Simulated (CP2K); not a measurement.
# Pade/SZV-MOLOPT-SR-GTH (core potential) run of C3H6F2 (1,3-difluoropropane)

What is the vertical singlet–triplet gap of C3H6F2 (1,3-difluoropropane) at Pade/SZV-MOLOPT-SR-GTH (core potential)? 

The results are computed with CP2K 2026.2.

2 further runs of the same task are left out: 1 that didn't finish, 1 set aside as unsound or not needed.

**1. The system as given**

The species is C3H6F2 (11 atoms), meant as a singlet with charge 0. SMILES: `FCCCF`. The shape is that of a PBE0-D4/def2-TZVP optimisation. This is one conformer, not always the lowest.

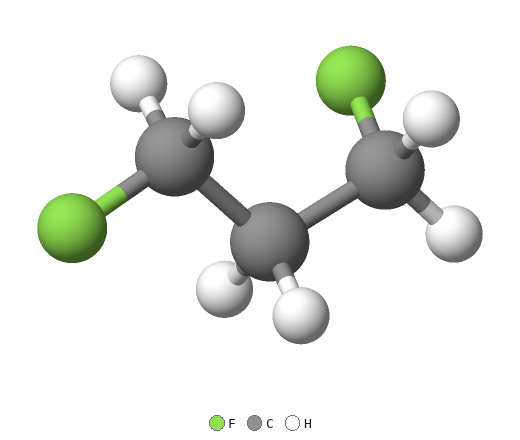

The structure, seen from a chosen angle (fluorine green, carbon grey, hydrogen white).

**2. The energy at Pade/SZV-MOLOPT-SR-GTH (core potential)**

gas.inp reads:

```
&GLOBAL
  PROJECT gas
  RUN_TYPE ENERGY
  PRINT_LEVEL MEDIUM
&END GLOBAL
&FORCE_EVAL
  METHOD QS
  &DFT
    BASIS_SET_FILE_NAME BASIS_MOLOPT
    POTENTIAL_FILE_NAME GTH_POTENTIALS
    CHARGE 0
    MULTIPLICITY 1
    # Quickstep
    &QS
      METHOD GPW
      EPS_DEFAULT 1.0E-10
    &END QS
    # plane-wave cutoff in Ry
    &MGRID
      CUTOFF 400
      REL_CUTOFF 50
      NGRIDS 4
    &END MGRID
    # no periodic images
    &POISSON
      PERIODIC NONE
      POISSON_SOLVER MULTIPOLE
    &END POISSON
    # SCF settings
    &SCF
      SCF_GUESS ATOMIC
      EPS_SCF 1.0E-06
      MAX_SCF 80
      ADDED_MOS 3
      &DIAGONALIZATION
        ALGORITHM STANDARD
      &END DIAGONALIZATION
      &MIXING
        METHOD DIRECT_P_MIXING
        ALPHA 0.4
      &END MIXING
    &END SCF
    # functional
    &XC
      &XC_FUNCTIONAL PADE
      &END XC_FUNCTIONAL
    &END XC
    # extra output
    &PRINT
      &MOMENTS
        PERIODIC F
        REFERENCE COM
        MAX_MOMENT 1
      &END MOMENTS
      &MO ON
        ENERGIES T
        OCCUPATION_NUMBERS T
        NDIGITS 6
        &EACH
          QS_SCF 0
        &END EACH
        ADD_LAST NUMERIC
      &END MO
      &HIRSHFELD OFF
      &END HIRSHFELD
    &END PRINT
  &END DFT
  # atoms, cell and kinds
  &SUBSYS
    &CELL
      ABC [angstrom] 10.9 10.6 9.9
      PERIODIC NONE
    &END CELL
    &COORD
      F     -1.964400     1.432700    -0.107100
      C     -0.715300     1.000700     0.300600
      C     -0.375000    -0.298800    -0.387800
      C      0.967500    -0.838200     0.034700
      F      1.975600     0.040200    -0.331200
      H     -0.744500     0.875300     1.388600
      H      0.008000     1.781800     0.054100
      H     -0.388200    -0.154300    -1.471600
      H     -1.138100    -1.046200    -0.147100
      H      1.026200    -0.968100     1.120800
      H      1.173400    -1.798000    -0.445900
    &END COORD
    &TOPOLOGY
      &CENTER_COORDINATES
      &END CENTER_COORDINATES
    &END TOPOLOGY
    &KIND F
      BASIS_SET SZV-MOLOPT-SR-GTH-q7
      POTENTIAL GTH-PADE-q7
    &END KIND
    &KIND C
      BASIS_SET SZV-MOLOPT-SR-GTH-q4
      POTENTIAL GTH-PADE-q4
    &END KIND
    &KIND H
      BASIS_SET SZV-MOLOPT-SR-GTH-q1
      POTENTIAL GTH-PADE-q1
    &END KIND
  &END SUBSYS
&END FORCE_EVAL
```

Started as:

```bash
$ OMP_NUM_THREADS=1 cp2k.psmp -i gas.inp -o gas.out
```

Output:

```text
CP2K| version string:                                       CP2K version 2026.2
[...]
 GLOBAL| Method name                                                        CP2K
[...]
 GLOBAL| Run type                                                         ENERGY
[...]
 DFT| Spin restricted Kohn-Sham (RKS) calculation                            RKS
 DFT| Multiplicity                                                             1
[...]
 DFT| Charge                                                                   0
[...]
 FUNCTIONAL| PADE:
 QS| Method:                                                                 GPW
[...]
 QS| Density cutoff [a.u.]:                                                200.0
[...]
 QS| Relative density cutoff [a.u.]:                                        25.0
[...]
                             - Atoms:                                         11
[...]
                             - Spherical basis functions:                     26
[...]
 Number of electrons:                                                         32
[...]
     1 P_Mix/Diag. 0.40E+00    0.3     1.37979322       -67.6964611310 -6.77E+01
[...]
    13 DIIS/Diag.  0.22E-06    0.4     0.00000016       -68.8469182098 -2.66E-12
  *** SCF run converged in    13 steps ***
[...]
  Overlap energy of the core charge distribution:               0.00000324093715
  Self energy of the core charge distribution:               -173.78863170343553
  Core Hamiltonian energy:                                     52.21697932924361
  Hartree energy:                                              69.23877673585542
  Exchange-correlation energy:                                -16.51404581244070
  Total energy:                                               -68.84691820984004
[...]
                     Mulliken Population Analysis
 #  Atom  Element  Kind  Atomic population                           Net charge
       1     F        1          7.335380                             -0.335380
       2     C        2          3.994134                              0.005866
       3     C        2          4.222645                             -0.222645
       4     C        2          3.997754                              0.002246
       5     F        1          7.336427                             -0.336427
       6     H        3          0.857197                              0.142803
       7     H        3          0.844843                              0.155157
       8     H        3          0.853639                              0.146361
       9     H        3          0.855061                              0.144939
      10     H        3          0.854800                              0.145200
      11     H        3          0.848120                              0.151880
 # Total charge                             32.000000                 -0.000000
[...]
  Dipole moment [Debye]
    X=  0.2376194E+00 Y= -0.2192388E+01 Z=  0.1025077E+01  Total=      2.4318333
 ENERGY| Total FORCE_EVAL ( QS ) energy [hartree]            -68.846918209840041
[...]
```

Wall time 6.9 s (1 thread of Arm Neoverse V1, shared host); peak memory 0.78 GiB.

**3. The triplet, same level**

job.inp reads:

```
&GLOBAL
  PROJECT_NAME job
  RUN_TYPE ENERGY
  PRINT_LEVEL MEDIUM
&END
&FORCE_EVAL
  METHOD QS
  &DFT
    BASIS_SET_FILE_NAME BASIS_MOLOPT
    POTENTIAL_FILE_NAME GTH_POTENTIALS
    CHARGE 0
    MULTIPLICITY 3
    UKS T
    &QS
      METHOD GPW
      EPS_DEFAULT 1.0E-10
    &END
    &MGRID
      CUTOFF 400
      REL_CUTOFF 50
      NGRIDS 4
    &END
    &POISSON
      PERIODIC NONE
      POISSON_SOLVER MULTIPOLE
    &END
    &SCF
      SCF_GUESS ATOMIC
      EPS_SCF 1.0E-06
      MAX_SCF 40
      &OT ON
        MINIMIZER CG
        PRECONDITIONER FULL_SINGLE_INVERSE
      &END
      &OUTER_SCF
        EPS_SCF 1.0E-06
        MAX_SCF 10
      &END
    &END
    &XC
      &XC_FUNCTIONAL PADE
      &END
    &END
    &PRINT
      &MOMENTS
        PERIODIC F
        REFERENCE COM
        MAX_MOMENT 1
      &END
      &MO_CUBES
        NLUMO 3
        NHOMO -1
        WRITE_CUBE F
      &END
      &HIRSHFELD OFF
      &END
    &END
  &END
  &SUBSYS
    &CELL
      ABC [angstrom] 10.9 10.6 9.9
      PERIODIC NONE
    &END
    &COORD
      F     -1.964400     1.432700    -0.107100
      C     -0.715300     1.000700     0.300600
      C     -0.375000    -0.298800    -0.387800
      C      0.967500    -0.838200     0.034700
      F      1.975600     0.040200    -0.331200
      H     -0.744500     0.875300     1.388600
      H      0.008000     1.781800     0.054100
      H     -0.388200    -0.154300    -1.471600
      H     -1.138100    -1.046200    -0.147100
      H      1.026200    -0.968100     1.120800
      H      1.173400    -1.798000    -0.445900
    &END
    &TOPOLOGY
      &CENTER_COORDINATES
      &END
    &END
    &KIND F
      BASIS_SET SZV-MOLOPT-SR-GTH-q7
      POTENTIAL GTH-PADE-q7
    &END
    &KIND C
      BASIS_SET SZV-MOLOPT-SR-GTH-q4
      POTENTIAL GTH-PADE-q4
    &END
    &KIND H
      BASIS_SET SZV-MOLOPT-SR-GTH-q1
      POTENTIAL GTH-PADE-q1
    &END
  &END
&END
```

Started as:

```bash
$ OMP_NUM_THREADS=1 cp2k.psmp -i job.inp -o job.out
```

Output, shortened:

```text
CP2K| version string:                                       CP2K version 2026.2
[...]
 GLOBAL| Method name                                                        CP2K
[...]
 GLOBAL| Run type                                                         ENERGY
[...]
 DFT| Spin unrestricted (spin-polarized) Kohn-Sham calculation               UKS
 DFT| Multiplicity                                                             3
[...]
 DFT| Charge                                                                   0
[...]
 FUNCTIONAL| PADE:
 QS| Method:                                                                 GPW
[...]
 QS| Density cutoff [a.u.]:                                                200.0
[...]
 QS| Relative density cutoff [a.u.]:                                        25.0
[...]
                             - Atoms:                                         11
[...]
                             - Spherical basis functions:                     26
[...]
 Number of electrons:                                                         17
[...]
     1 OT CG       0.80E-01    0.7     0.10615966       -66.9793007309 -6.70E+01
[...]
    35 OT CG       0.16E+00    0.9     0.00000099       -68.4586476171 -8.39E-11
  *** SCF run converged in    35 steps ***
[...]
  Overlap energy of the core charge distribution:               0.00000324093715
  Self energy of the core charge distribution:               -173.78863170343553
  Core Hamiltonian energy:                                     52.80696707517849
  Hartree energy:                                              69.02841625346866
  Exchange-correlation energy:                                -16.50540248323668
  Total energy:                                               -68.45864761708789
[...]
                     Mulliken Population Analysis
 #  Atom  Element  Kind  Atomic population (alpha,beta) Net charge  Spin moment
       1     F        1         3.835797     3.381443    -0.217240     0.454354
       2     C        2         2.278292     1.809218    -0.087510     0.469074
       3     C        2         2.150127     2.066381    -0.216508     0.083746
       4     C        2         2.276271     1.803386    -0.079657     0.472885
[...]
  Dipole moment [Debye]
    X=  0.2523851E+00 Y= -0.1740114E+01 Z=  0.5630776E+00  Total=      1.8462801
[...]
 HOMO - LUMO gap [eV] :    0.123896
 ENERGY| Total FORCE_EVAL ( QS ) energy [hartree]            -68.458647617087891
[...]
```

Wall time 1.8 min (1 thread of Arm Neoverse V1, shared host); peak memory 0.86 GiB.

**4. Results**

At Pade/SZV-MOLOPT-SR-GTH (core potential):

| quantity | value |
| --- | --- |
| singlet: total energy | -68.84692 Eh |
| singlet: dipole moment | 2.43 D |
| singlet: HOMO energy | -6.76 eV |
| singlet: LUMO energy | 3.76 eV |
| singlet: HOMO–LUMO gap | 10.52 eV |
| triplet: total energy | -68.45865 Eh |
| triplet: dipole moment | 1.85 D |
| triplet: ⟨S²⟩ | 2.001 |
| vertical energy of the triplet above the singlet | 10.565 eV |

In words: At this shape the triplet lies 10.57 eV (244 kcal/mol) above the singlet. In a minimal basis such a difference can be off by several eV, whatever the method.
